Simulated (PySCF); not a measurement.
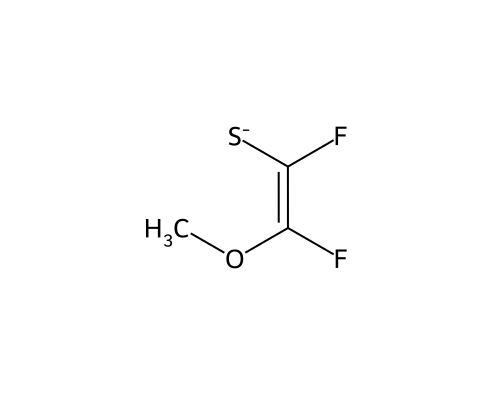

Charge −1, singlet. Computed geometry: GFN2-xTB optimisation. No frequency run is at hand to confirm it as a minimum. Properties computed with PBE0/def2-SVPD, gas phase (PySCF 2.14.0).

What does the calculation give?

The species is C₃H₃F₂OS⁻ (`CO/C(F)=C(/F)[S-]`).
- HOMO energy (Kohn–Sham orbital): −0.61 eV
- mean static polarisability: 80.9 bohr³

Timing: the TDDFT PBE0/def2-SVPD run behind this (10 atoms in its input) took 15 s of wall time on one thread of Arm Neoverse V2, with a peak memory of 0.73 GiB. The host was shared with other jobs, which can slow a run.
